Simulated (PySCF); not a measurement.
```xyz
18

C     2.0816    2.6228    0.3448
C     1.7765    1.4505    0.2673
C     1.4272    0.0817    0.1773
C     2.2194   -1.0651    0.1895
C     1.3026   -2.1202    0.0684
N     0.0535   -1.6707   -0.0118
N     0.1366   -0.3536    0.0580
C    -1.0356    0.4641   -0.0297
C    -2.3419   -0.0799    0.4491
C    -2.1006    0.1086   -1.0204
H     2.3548    3.6596    0.4131
H     3.3013   -1.1027    0.2776
H     1.4976   -3.1911    0.0371
H    -0.7938    1.5143    0.1428
H    -2.3200   -1.1067    0.8217
H    -3.0157    0.6017    0.9741
H    -2.6023    0.9232   -1.5486
H    -1.9205   -0.7952   -1.6077
```

Geometry: PBE0-D3(BJ)/def2-SVP.

These are results of PBE0/pcSseg-1, SCF density, gas phase, non-relativistic in PySCF, not measurements.

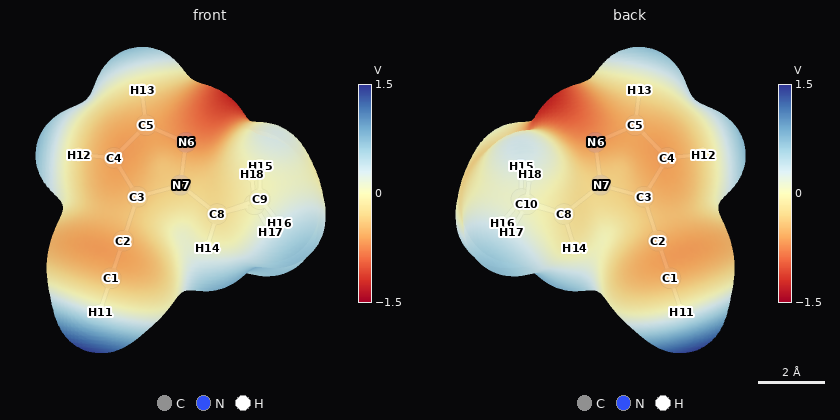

C₈H₈N₂ (SMILES C#Cc1ccnn1C1CC1). The molecular electrostatic potential painted on the density surface at 0.001 e/bohr³, seen from the front and from behind; the colour scale runs from red (negative) to blue (positive).

Where is the surface potential most negative and most positive?

Answer. The most negative region (about −1.2 V, or −28 kcal/mol for a unit charge) lies over N6, the most positive (about +1.4 V, or +32 kcal/mol for a unit charge) over H11. N6 is a likely acceptor of a hydrogen bond.

Run time: the PBE0/pcSseg-1 NMR shielding run behind this (18 atoms in its input) took 32 s of wall time on one thread of Intel Xeon 6975P-C, with a peak memory of 0.99 GiB. The host was shared with other jobs.
